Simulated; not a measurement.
WS₂: Wannier-function calculation

WS₂ (slab, 3 atoms in the cell), set up with DFT, PBE, plane waves, PAW.

The geometry comes from this level: r2SCAN.

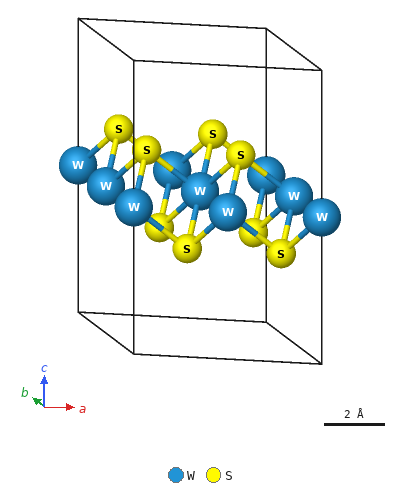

*The structure as given in the input (ball-and-stick view of the 2 × 2 repeat of the cell, with the vacuum cut short, seen slightly off an axis).*

## Input file
```yaml
crystal:
  lattice:
    - [3.2318841505, 0.0, 0.0]
    - [-1.6159420752, 2.7988937764, 0.0]
    - [0.0, 0.0, 30.3448279144]
  atoms:
    - { symbol: W, position: [0.0, 0.0, 0.2965909059] }
    - { symbol: S, position: [0.3333333333, 0.6666666667, 0.3474124203] }
    - { symbol: S, position: [0.6666666667, 0.3333333333, 0.2457693915] }
  periodic: [true, true, false]
kpoints:
  mp_grid: { grid: [9, 9, 1] }
  band_path:
    path:
      - [0, 0, 0]
      - [0.5, 0, 0]
      - [0.3333333333333, 0.3333333333333, 0]
      - [0, 0, 0]
    npoints: 10
hamiltonian:
  xc: pbe
scf:
  occupations: { method: fermi_dirac, width: 0.02 }
  n_extra_bands: 7
output:
  forces: false
  stress: false
  eigenvalues: true
  wannier:
    kmesh: [6, 6, 1]
    projections: [{ species: W, l: f }]
    minimise: true
    write_hr: true
    conv_tol: 1.0e-08
    max_iter: 1000
    disentanglement: { window: [-14.22, 4.78], frozen_window: [-10.22, -3.22] }
```

Run on 4 threads of Arm Neoverse N1, 54 GiB of memory available, shared host.

Command:
```bash
dft run input.yaml --threads 4 --pin off --max-ram 5529MiB --backend cpu --events-out ev --progress --plain --runs-dir out
```

## The program's output
```
Error: inconsistent input (output.wannier.projections): output.wannier: the W pseudopotential carries no l=3 pseudo-atomic shell — pick an l its table provides
```

## What the run reported

| quantity | value |
| --- | --- |
| outcome | refused by the program |

Some settings of this run were drawn to be unusual or wrong. The program refused the input: “inconsistent input (output.wannier.projections): output.wannier: the W pseudopotential carries no l=3 pseudo-atomic shell — pick an l its table provides”

Time and hardware: the run behind this (3 atoms in its input) lasted 0.08 s of wall time on 4 threads of Arm Neoverse N1. The machine was shared with other jobs. The program was a development build.
